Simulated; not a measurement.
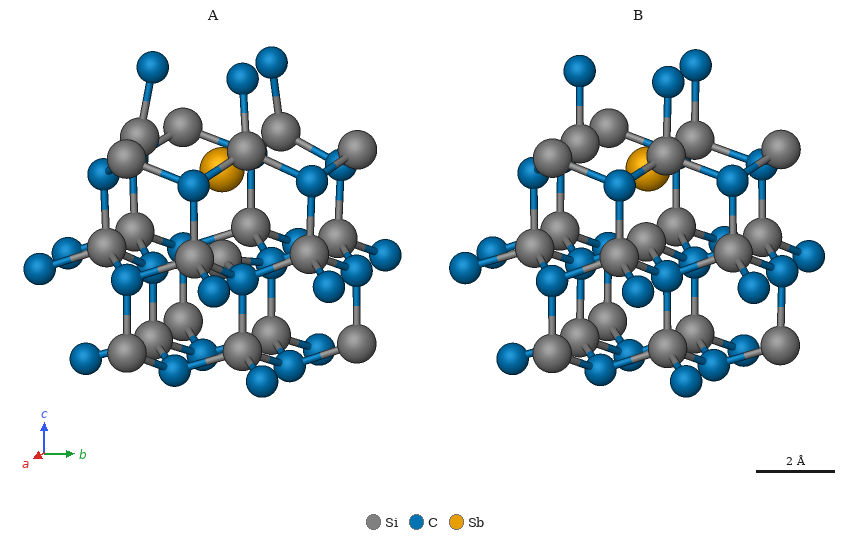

Two geometries of a defect cell of composition Si96C95Sb (cell charge +1), drawn at one scale. One is the start of a relaxation, the other its converged end. Style: ball-and-stick. Shown: the atoms within 5.0 Å of the atom that moves most (axes of the cell of the calculation (origin shifted)), slightly off an axis.

All numbers below come from DFT, PBEsol, PAW, plane waves. Settings: plane-wave cutoff 420 eV; k-point mesh 1 × 1 × 1; mesh shifted by (0.25, 0.25, 0.25); no spin polarisation; atoms relaxed in a fixed cell; force threshold 0.03 eV/Å; at most 80 steps.

Question: Which geometry has the lower energy?

Answer: Structure A is the relaxed one. The largest move is that of a Si atom, 0.46 Å along −c. Largest moves by element: Si 0.46 Å, C 0.15 Å, Sb 0.04 Å. The cell doesn't change. Near-neighbour distances that change, for instance: Si–Si 3.044 → 3.786 Å, Si–Si 3.082 → 3.787 Å, Sb–Si 1.842 → 2.313 Å, Sb–Si 1.892 → 2.325 Å. Among the angles between lasting bonds that change: Si–C–Si 112.5° → 98.4°, Si–C–Si 110.6° → 98.4°, Si–C–Si 110.1° → 98.4°. The energy falls by 18.555 eV per cell of the calculation in 5 geometry steps. The largest force component goes from 22 to 0.0064 eV/Å. The run took 9.6 s on 1 × NVIDIA GB200 with 8 threads of Arm Neoverse-V2, peak memory 2.4 GiB.

Limits of the set-up: the cell is charged, on a uniform background, and energies carry no finite-size correction.
